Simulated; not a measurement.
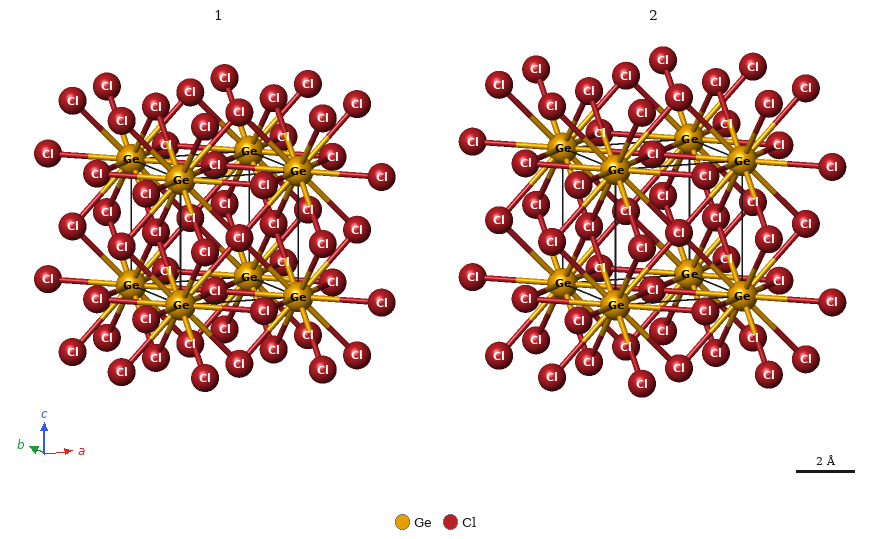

Two geometries of solid GeCl3 (a generated structure, set up in Pm-3m) (coarse preliminary run), drawn at one scale. One is the start of a relaxation, the other its converged end. The picture is a ball-and-stick view of the cell of the calculation, seen slightly off an axis.

The calculation used an electronic-structure code, DFT PBE, scalar-relativistic, plane waves, PAW. (plane-wave cutoff 420 eV; k-point mesh 4 × 4 × 4; occupations gaussian; smearing width 0.1 eV; no spin polarisation; cell and atoms relaxed; force threshold 0.04 eV/Å; at most 70 steps)

Which geometry has the lower energy?

Structure 1 is the relaxed one. No atom moves by more than 0.005 Å relative to the cell. The drawn cell changes as follows: a = b = c 4.767 → 4.421 Å (−7.2 %); the volume changes by −20.2 %. Some distances before and after: Cl–Ge 3.370 → 3.126 Å. The space group stays Pm-3m (No. 221). The energy falls by 118 meV per atom in 3 accepted moves (4 points after the start). All forces vanish by symmetry, so only the cell relaxes. The pressure goes from −5.49 to −0.16 GPa. The SCF was repeated once at an unchanged geometry on a basis and grid sized afresh for the cell, which shifted the energy by 0.3 meV per atom at most.

Limits of the set-up: an odd number of electrons was run without spin polarisation, which fails if the electron would localise.

Run time: the PBE cell relaxation behind this (4 atoms in its input) took 6.1 s (wall time) on one thread of Arm Neoverse V2, with a peak memory of 0.34 GiB. Launch command: `dft run input.yaml --threads 1 --pin off --max-ram 2560MiB --backend cpu --events-out ev --progress --plain --runs-dir out`. The host was shared, and the program was a development build.
